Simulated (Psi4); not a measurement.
**Single-point calculation, with input and output: OF2**

System: OF2 (oxygen difluoride).
Method: CCSD(T)/cc-pVDZ, RHF (Psi4 1.11).

The geometry comes from this level: GFN2-xTB.

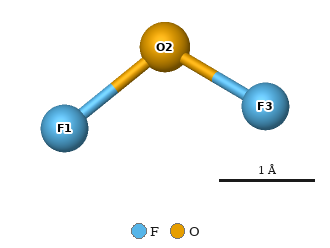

Fig. 1: The input geometry (ball-and-stick view, seen at an oblique angle; atoms are numbered from 1 in the order of the input).

### Input file (input.inp)
```
memory 1600 mb

molecule {
  0 1
  F      0.956190    -0.330530     0.490900
  O      0.000730     0.544900     0.060070
  F     -0.956920    -0.214370    -0.550970
  symmetry c1
}

set basis cc-pVDZ
set scf_type pk
set num_frozen_docc 3
set guess sap

E, wfn = energy('ccsd(t)', return_wfn=True)
```

Machine: 1 thread of INTEL XEON PLATINUM @ 2.10GHz (Emerald Rapids), 24 GiB of memory available, shared host.

Launched with:
```bash
psi4 -i input.inp -o input.out -n 1
```

### The program's output
```
Psi4 1.11 release

   => Loading Basis Set <=

    Name: CC-PVDZ
    Role: ORBITAL
    Keyword: BASIS

         ---------------------------------------------------------
                                   SCF
                              RHF Reference
                        1 Threads,   1525 MiB Core
         ---------------------------------------------------------

  ==> Geometry <==

    Molecular point group: c1
    Full point group: Cs

    Geometry (in Angstrom), charge = 0, multiplicity = 1:

       Center              X                  Y                   Z               Mass
    ------------   -----------------  -----------------  -----------------  -----------------
         F            1.076021788424    -0.301595204058    -0.000000000000    18.998403162730
         O            0.031287121544     0.577850906411     0.000000000000    15.994914619570
         F           -1.102362677893    -0.184902310060    -0.000000000000    18.998403162730

  Running in c1 symmetry.

  Rotational constants: A =      2.21479  B =      0.37290  C =      0.31917 [cm^-1]
  Rotational constants: A =  66397.61378  B =  11179.34970  C =   9568.33202 [MHz]
  Nuclear repulsion =   75.433387251189458

  Charge       = 0
  Multiplicity = 1
  Electrons    = 26
  Nalpha       = 13
  Nbeta        = 13

  ==> Algorithm <==

  SCF Algorithm Type is PK.
  DIIS enabled.
  MOM disabled.
  Fractional occupation disabled.
  Guess Type is SAP.
  Energy threshold   = 1.00e-08
  Density threshold  = 1.00e-08
  Integral threshold = 1.00e-12

  ==> Primary Basis <==

  Basis Set: CC-PVDZ
    Blend: CC-PVDZ
    Number of shells: 18
    Number of basis functions: 42
    Number of Cartesian functions: 45
    Spherical Harmonics?: true
    Max angular momentum: 2

  ==> Integral Setup <==

  Using in-core PK algorithm.
   Calculation information:
      Number of atoms:                   3
      Number of AO shells:              18
      Number of primitives:             66
      Number of atomic orbitals:        45
      Number of basis functions:        42

      Integral cutoff                 1.00e-12
      Number of threads:                 1

  Performing in-core PK
  Using 816312 doubles for integral storage.
  We computed 14665 shell quartets total.
  Whereas there are 14706 unique shell quartets.

  ==> DiskJK: Disk-Based J/K Matrices <==

    J tasked:                  Yes
    K tasked:                  Yes
    wK tasked:                  No
    Memory [MiB]:             1144
    Schwarz Cutoff:          1E-12

  Minimum eigenvalue in the overlap matrix is 2.9184348650E-02.
  Reciprocal condition number of the overlap matrix is 1.0280757372E-02.
    Using symmetric orthogonalization.

  ==> Pre-Iterations <==

  ==> SAP guess <==

   => Molecular Quadrature <=

    Radial Scheme          =       TREUTLER
    Pruning Scheme         =           NONE
    Nuclear Scheme         =       TREUTLER

    Blocking Scheme        =         OCTREE
    BS radius alpha        =              1
    Pruning alpha          =              1
    Radial Points          =             75
    Spherical Points       =            302
    Total Points           =          63570
    Total Blocks           =            542
    Max Points             =            255
    Max Functions          =             42
    Weights Tolerance      =       1.00E-15

   -------------------------------------------------------
    Irrep   Nso     Nmo     Nalpha   Nbeta   Ndocc  Nsocc
   -------------------------------------------------------
     A         42      42      13      13      13       0
   -------------------------------------------------------
    Total      42      42      13      13      13       0
   -------------------------------------------------------

  ==> Iterations <==

                        Total Energy        Delta E     RMS |[F,P]|

   @RHF iter   1:  -273.35017114516455   -2.73350e+02   1.42107e-02 DIIS/ADIIS
   @RHF iter   2:  -273.44236802186009   -9.21969e-02   6.51382e-03 DIIS/ADIIS
   @RHF iter   3:  -273.46464609297050   -2.22781e-02   2.03683e-03 DIIS/ADIIS
   @RHF iter   4:  -273.46731370628908   -2.66761e-03   5.97452e-04 DIIS/ADIIS
   @RHF iter   5:  -273.46759042804223   -2.76722e-04   1.03278e-04 DIIS/ADIIS
   @RHF iter   6:  -273.46761556509409   -2.51371e-05   2.87090e-05 DIIS
   @RHF iter   7:  -273.46761741092325   -1.84583e-06   8.31220e-06 DIIS
   @RHF iter   8:  -273.46761754451950   -1.33596e-07   1.53182e-06 DIIS
   @RHF iter   9:  -273.46761754889928   -4.37979e-09   2.12695e-07 DIIS
   @RHF iter  10:  -273.46761754894300   -4.37126e-11   1.07979e-07 DIIS
   @RHF iter  11:  -273.46761754895164   -8.64020e-12   1.51448e-08 DIIS
   @RHF iter  12:  -273.46761754895226   -6.25278e-13   7.02267e-09 DIIS
  Energy and wave function converged.

  ==> Post-Iterations <==

    Orbital Energies [Eh]
    ---------------------

    Doubly Occupied:

       1A    -26.402898     2A    -26.402785     3A    -20.810817
       4A     -1.783487     5A     -1.652658     6A     -1.277767
       7A     -0.830522     8A     -0.815894     9A     -0.812112
      10A     -0.724308    11A     -0.680257    12A     -0.646522
      13A     -0.566871

    Virtual:

      14A      0.161525    15A      0.218331    16A      1.100807
      17A      1.103944    18A      1.116912    19A      1.306644
      20A      1.417833    21A      1.422473    22A      1.452643
      23A      1.483206    24A      1.617096    25A      1.637429
      26A      2.255185    27A      2.322136    28A      2.695987
      29A      2.724839    30A      2.756180    31A      2.927578
      32A      2.992218    33A      3.905946    34A      3.908305
      35A      3.911168    36A      3.914002    37A      3.945075
      38A      4.066610    39A      4.088416    40A      4.205051
      41A      4.729611    42A      4.816417

    Final Occupation by Irrep:
              A
    DOCC [    13 ]
    NA   [    13 ]
    NB   [    13 ]

  @RHF Final Energy:  -273.46761754895226

   => Energetics <=

    Nuclear Repulsion Energy =             75.4333872511894583
    One-Electron Energy =                -530.9882119878766389
    Two-Electron Energy =                 182.0872071877348901
    Total Energy =                       -273.4676175489522620

Computation Completed

Properties will be evaluated at   0.000000,   0.000000,   0.000000 [a0]

Properties computed using the SCF density matrix

 Multipole Moments:

 ------------------------------------------------------------------------------------
     Multipole            Electronic (a.u.)      Nuclear  (a.u.)        Total (a.u.)
 ------------------------------------------------------------------------------------

 L = 1.  Multiply by 2.5417464519 to convert [e a0] to [Debye]
 Dipole X            :         -0.0172028            0.0249991            0.0077964
 Dipole Y            :         -0.3302042            0.4617161            0.1315119
 Dipole Z            :          0.0000000            0.0000000            0.0000000
 Magnitude           :                                                    0.1317428

 ------------------------------------------------------------------------------------

	total time  =          1 seconds =       0.02 minutes
 MINTS: Wrapper to libmints.

   Calculation information:
      Number of threads:                 1
      Number of atoms:                   3
      Number of AO shells:              18
      Number of SO shells:              18
      Number of primitives:             66
      Number of atomic orbitals:        45
      Number of basis functions:        42

      Number of irreps:                  1
      Integral cutoff                 1.00e-12
      Number of functions per irrep: [  42 ]

 OEINTS: Overlap, kinetic, potential, dipole, and quadrupole integrals
         stored in file 35.

      Computing two-electron integrals...done
      Computed 205577 non-zero two-electron integrals.
        Stored in file 33.

	Wfn Parameters:
	--------------------
	Wavefunction         = CCSD_T
	Number of irreps     = 1
	Number of MOs        = 42
	Number of active MOs = 39
	AO-Basis             = NONE
	Semicanonical        = false
	Reference            = RHF
	Print Level          = 1

	IRREP	# MOs	# FZDC	# DOCC	# SOCC	# VIRT	# FZVR
	-----	-----	------	------	------	------	------
	 A	   42	    3	    10	    0	    29	    0
	Transforming integrals...
	IWL integrals will be deleted.
	(OO|OO)...
	Presorting SO-basis two-electron integrals.
	Sorting File: SO Ints (nn|nn) nbuckets = 1
	Constructing frozen core operators
	Starting first half-transformation.
	Sorting half-transformed integrals.
	First half integral transformation complete.
	Starting second half-transformation.
	Two-electron integral transformation complete.
	(OO|OV)...
	Starting second half-transformation.
	Two-electron integral transformation complete.
	(OO|VV)...
	Starting second half-transformation.
	Two-electron integral transformation complete.
	(OV|OO)...
	Starting first half-transformation.
	Sorting half-transformed integrals.
	First half integral transformation complete.
	Starting second half-transformation.
	Two-electron integral transformation complete.
	(OV|OV)...
	Starting second half-transformation.
	Two-electron integral transformation complete.
	(OV|VV)...
	Starting second half-transformation.
	Two-electron integral transformation complete.
	(VV|OO)...
	Starting first half-transformation.
	Sorting half-transformed integrals.
	First half integral transformation complete.
	Starting second half-transformation.
	Two-electron integral transformation complete.
	(VV|OV)...
	Starting second half-transformation.
	Two-electron integral transformation complete.
	(VV|VV)...
	Starting second half-transformation.
	Two-electron integral transformation complete.
	Frozen core energy     =   -241.06743424931756

	Size of irrep 0 of <ab|cd> integrals:      0.707 (MW) /      5.658 (MB)
	Total:                                     0.707 (MW) /      5.658 (MB)

	Size of irrep 0 of <ia|bc> integrals:      0.244 (MW) /      1.951 (MB)
	Total:                                     0.244 (MW) /      1.951 (MB)

	Size of irrep 0 of tijab amplitudes:       0.084 (MW) /      0.673 (MB)
	Total:                                     0.084 (MW) /      0.673 (MB)

	Nuclear Rep. energy          =     75.43338725118946
	SCF energy                   =   -273.46761754895226
	One-electron energy          =   -196.08634356251321
	Two-electron energy          =     88.25277301168875
	Reference energy             =   -273.46761754895255

	total time  =          0 seconds =       0.00 minutes
            **************************
            *                        *
            *        CCENERGY        *
            *                        *
            **************************

    Nuclear Rep. energy (wfn)     =   75.433387251189458
    SCF energy          (wfn)     = -273.467617548952262
    Reference energy    (file100) = -273.467617548952546

    Input parameters:
    -----------------
    Wave function   =     CCSD_T
    Reference wfn   =     RHF
    Brueckner       =     No
    Memory (Mbytes) =     1600.0
    Maxiter         =     50
    R_Convergence   =     1.0e-07
    E_Convergence   =     1.0e-06
    Restart         =     Yes
    DIIS            =     Yes
    AO Basis        =     NONE
    ABCD            =     NEW
    Cache Level     =     2
    Cache Type      =     LOW
    Print Level     =     1
    Num. of threads =     1
    # Amps to Print =     10
    Print MP2 Amps? =     No
    Analyze T2 Amps =     No
    Print Pair Ener =     No
    Local CC        =     No
    SCS-MP2         =     False
    SCSN-MP2        =     False
    SCS-CCSD        =     False

MP2 correlation energy -0.5739746726380575
                Solving CC Amplitude Equations
                ------------------------------
  Iter             Energy              RMS        T1Diag      D1Diag    New D1Diag    D2Diag
  ----     ---------------------    ---------   ----------  ----------  ----------   --------
     0        -0.573974672638057    0.000e+00    0.000000    0.000000    0.000000    0.161320
     1        -0.565286482525324    6.280e-02    0.010196    0.027726    0.027726    0.166948
     2        -0.579986859377097    2.688e-02    0.010070    0.025928    0.025928    0.179649
     3        -0.584981914392682    1.259e-02    0.012399    0.033598    0.033598    0.187428
     4        -0.584720547700006    3.636e-03    0.012844    0.035057    0.035057    0.188490
     5        -0.584824681722353    2.119e-03    0.013269    0.036700    0.036700    0.188955
     6        -0.584862931978702    7.432e-04    0.013450    0.037414    0.037414    0.188904
     7        -0.584831978547566    2.941e-04    0.013509    0.037602    0.037602    0.188769
     8        -0.584830045861764    7.059e-05    0.013520    0.037633    0.037633    0.188752
     9        -0.584832258930926    2.794e-05    0.013524    0.037635    0.037635    0.188751
    10        -0.584830446791463    1.124e-05    0.013525    0.037635    0.037635    0.188750
    11        -0.584831012200441    4.466e-06    0.013524    0.037633    0.037633    0.188750
    12        -0.584830890492570    1.912e-06    0.013525    0.037633    0.037633    0.188750
    13        -0.584830955664456    8.197e-07    0.013525    0.037632    0.037632    0.188750
    14        -0.584830973086882    3.438e-07    0.013525    0.037632    0.037632    0.188750
    15        -0.584830974024720    1.594e-07    0.013525    0.037632    0.037632    0.188750
    16        -0.584830970157920    7.223e-08    0.013525    0.037632    0.037632    0.188750

    Iterations converged.

    Largest TIA Amplitudes:
              4   1        -0.0283832767
              7   1         0.0234076481
              8   0         0.0228330627
              5   0        -0.0165977724
              2   0        -0.0157453527
              8  11        -0.0138091970
              3   2        -0.0123517933
              4   4        -0.0085056896
              5  11        -0.0083727018
              4  17         0.0078858370

    Largest TIjAb Amplitudes:
      4   4   1   1        -0.0687500271
      8   8   1   1        -0.0626710335
      8   8   0   0        -0.0506427791
      4   8   1   0        -0.0482506210
      8   4   0   1        -0.0482506210
      4   8   0   1        -0.0446408150
      8   4   1   0        -0.0446408150
      7   7   0   0        -0.0416287135
      5   5   0   0        -0.0364736513
      4   4   0   0        -0.0358672441

    SCF energy       (wfn)                    = -273.467617548952262
    Reference energy (file100)                = -273.467617548952546

    Opposite-spin MP2 correlation energy      =   -0.422612329187290
    Same-spin MP2 correlation energy          =   -0.151362343450768
    Singles MP2 correlation energy            =   -0.000000000000000
    MP2 correlation energy                    =   -0.573974672638057
      * MP2 total energy                      = -274.041592221590577

    Opposite-spin CCSD correlation energy     =   -0.454061825671280
    Same-spin CCSD correlation energy         =   -0.130769144486640
    Singles CCSD correlation energy           =    0.000000000000000
    CCSD correlation energy                   =   -0.584830970157920
      * CCSD total energy                     = -274.052448519110442

            **************************
            *                        *
            *        CCTRIPLES       *
            *                        *
            **************************

    Wave function   =    CCSD_T
    Reference wfn   =      RHF

    Nuclear Rep. energy (wfn)                =   75.433387251189458
    SCF energy          (wfn)                = -273.467617548952262
    Reference energy    (file100)            = -273.467617548952546
    CCSD energy         (file100)            =   -0.584830970157920
    Total CCSD energy   (file100)            = -274.052448519110442

    Number of ijk index combinations:              220
    Approx. words needed per explicit thread:           97556
    Number of threads for explicit ijk threading:    1

    MKL num_threads set to 1 for explicit threading.

    (T) energy                                =   -0.014648381191825
      * CCSD(T) total energy                  = -274.067096900302317

    Psi4 run time: 0:00:03.09
```

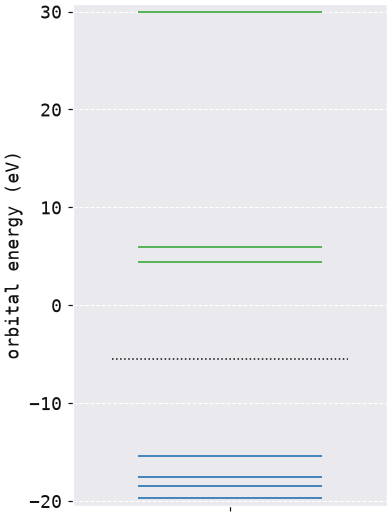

Fig. 2: Orbital energies near the frontier (SCF reference); the dotted line parts filled from empty levels, and levels within 0.02 eV of each other stand side by side. Highest filled −15.43 eV, lowest empty 4.40 eV, 19.83 eV apart.

### Key numbers

| quantity | value |
| --- | --- |
| outcome | converged |
| total energy | −274.067097 hartree |
| SCF energy | −273.467618 hartree |
| MP2 energy | −274.041592 hartree |
| CCSD energy | −274.052449 hartree |
| correlation energy | −0.599479 hartree |
| (T) correction | −0.014648 hartree |
| basis functions | 42 |
| T1 diagnostic | 0.014 |
| HOMO of the SCF reference | −15.43 eV |
| LUMO of the SCF reference | 4.40 eV |
| wall time | 4.2 s |
| peak memory | 0.21 GiB |
